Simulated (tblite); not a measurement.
**Run report: C₅H₁₃BN₂, frequency calculation**

C₅H₁₃BN₂, computed with GFN2-xTB harmonic vibrations, gas phase (tblite 0.8.0).

It belongs to a series of runs on one base structure; here: H on B replaced by nPr.

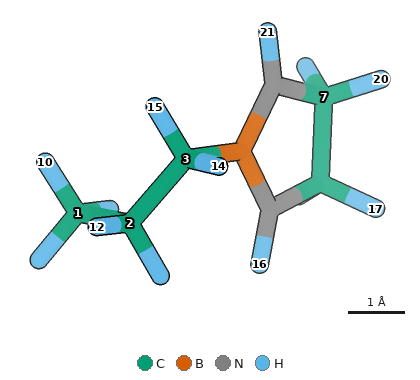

Figure 1. The structure as given in the input (stick view, seen at a tilt; atoms are numbered from 1 in the order of the input). Bond lengths as drawn: B–C 1.59 Å, B–N 1.41 Å, C–C 1.52 to 1.54 Å, C–H 1.09 to 1.10 Å, C–N 1.45 Å and H–N 1.00 Å.

The input
```
{"job": {"kind": "ir", "xc": "GFN2-xTB", "basis": "xTB"}, "charge": 0, "multiplicity": 1}
C     -2.472700    -0.687158     0.415271
C     -2.189523     0.654604    -0.248687
C     -0.976794     0.579205    -1.181812
B      0.395082     0.233367    -0.453646
N      0.774621     0.581645     0.853884
C      2.104354     0.121080     1.190179
C      2.598553    -0.576529    -0.094926
N      1.482195    -0.463885    -1.009886
H     -1.604002    -1.015181     0.980591
H     -2.693819    -1.441487    -0.337038
H     -3.324429    -0.615313     1.089237
H     -3.073201     0.967422    -0.812881
H     -2.009539     1.409328     0.520081
H     -0.876144     1.542126    -1.690297
H     -1.187446    -0.154214    -1.963478
H      0.264653     1.072137     1.565256
H      2.757729     0.959119     1.466674
H      2.079711    -0.577969     2.037153
H      2.852593    -1.627681     0.094660
H      3.493613    -0.082583    -0.496412
H      1.595572    -0.861091    -1.924396
```

The first line tells a small driver script what to run in tblite; the rest is the geometry in Å.

Run as:
```bash
OMP_NUM_THREADS=1 python <driver script> task.json out
```

What the program printed
```
mode    cm-1     km/mol
  1      19.4      0.04
  2      83.8      0.23
  3      95.4      0.02
  4     144.7      0.21
  5     182.1      5.77
  6     228.6      0.34
  7     300.1      0.11
  8     394.2      1.18
  9     400.8     23.08
 10     439.6     73.05
 11     494.9     85.68
 12     563.8      1.92
 13     678.1      0.95
 14     793.2     35.54
 15     831.2     23.83
 16     858.2      5.20
 17     864.4      0.43
 18     941.1      1.44
 19     976.0      0.20
 20    1025.3      8.43
 21    1053.8     17.67
 22    1070.7      5.13
 23    1088.0      0.02
 24    1103.9     11.35
 25    1127.2      4.29
 26    1170.2      1.69
 27    1173.9      5.83
 28    1205.5      0.04
 29    1209.7     10.16
 30    1222.0     38.75
 31    1253.8      2.26
 32    1275.8     55.80
 33    1290.4     98.64
 34    1329.3     18.70
 35    1347.5      2.98
 36    1400.6    191.37
 37    1411.7      5.08
 38    1440.0    173.14
 39    1489.9      0.08
 40    1492.5      5.07
 41    1502.3      0.71
 42    1504.6      0.84
 43    1510.1      1.34
 44    1510.5      0.51
 45    2843.3      0.43
 46    2862.9    148.17
 47    2891.1     49.99
 48    2903.0    140.67
 49    2943.5     59.32
 50    2952.1     51.14
 51    2973.8     52.51
 52    2979.2     77.93
 53    3021.7     65.05
 54    3029.2     53.86
 55    3042.7     32.85
 56    3522.2      1.07
 57    3525.7      2.57
```

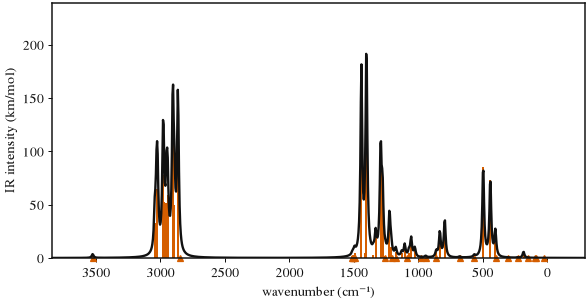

Figure 2. Harmonic infrared spectrum, unscaled: sticks (degenerate modes added up, dark ones marked on the axis) with a Lorentzian envelope of 16 cm⁻¹ full width, scaled to the tallest stick. 57 modes from 19 to 3526 cm⁻¹, none imaginary. The strongest line is at 1401 cm⁻¹ (191 km/mol).

Summary

- outcome: converged
- total energy: −665.7041 eV
- zero-point energy: 115.7810 kcal/mol
- hardware: 1 CPU thread, shared host
- wall time: 1.6 s
- peak memory: 0.18 GiB

Hardware: one thread of Intel Xeon at 2.5 GHz. The machine was shared with other jobs.
